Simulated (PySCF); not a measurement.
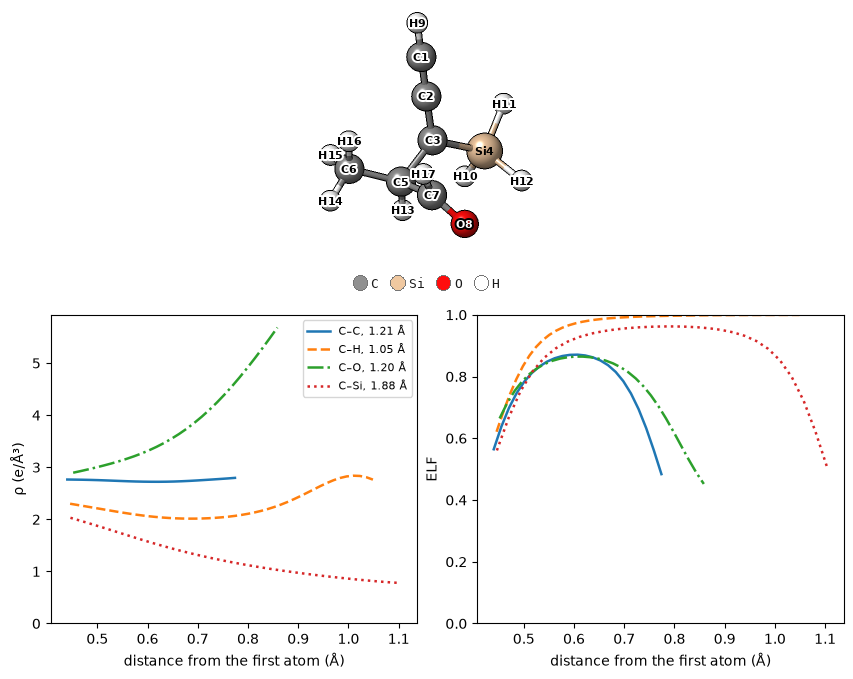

Figure 1: C6H9OSi (SMILES C#C[C]([SiH3])[C@H](C)C=O) (doublet). Total electron density and electron localisation function along straight lines between neighbouring atoms. The curves leave out the atomic cores. The structure is drawn too.

Geometry: GFN2-xTB.

Level of theory: UKS B3LYP, pcH-1 on C H O Si, non-relativistic, mean-field spin-orbit, GIAO in PySCF 2.14.0, density-fitted response routines.

```xyz
17

C     1.1985    2.4059    0.4391
C     0.8728    1.2790    0.1259
C     0.5410    0.0054   -0.2571
Si    1.8669   -1.2427   -0.7225
C    -0.8777   -0.4438   -0.1495
C    -1.9303    0.6210   -0.4145
C    -0.7499   -0.8183    1.3103
O    -0.4506   -1.9103    1.7221
H     1.4863    3.3765    0.7127
H     1.3981   -1.9093   -1.9422
H     3.0960   -0.4899   -0.9675
H     2.0503   -2.2209    0.3471
H    -1.0475   -1.3400   -0.7499
H    -2.9249    0.2276   -0.2150
H    -1.8829    0.9381   -1.4542
H    -1.7619    1.4902    0.2174
H    -0.8911    0.0435    1.9877
```

Compare the contacts.

C–C (1.21 Å): ρ at the midpoint is about 2.7 e/Å³; the ELF peaks at about 0.85 between the atoms: a multiple bond.
C–H (1.05 Å): the density is about 2.2 e/Å³ at the midpoint; the ELF climbs to about 1 towards the hydrogen, as it does in any bond to H: a covalent bond by its length.
C–O (1.20 Å): ρ at the midpoint is about 3.3 e/Å³; the ELF peaks at about 0.85 between the atoms (a short, multiple covalent bond).
C–Si (1.88 Å): ρ at the midpoint is about 0.92 e/Å³; the ELF peaks at about 0.95 between the atoms: a shared electron pair.

Run time: the PySCF run behind this (17 atoms in its input) took 1.9 min of wall time on one thread of Arm Neoverse V1, with a peak memory of 1.1 GiB. The host was shared with other jobs.
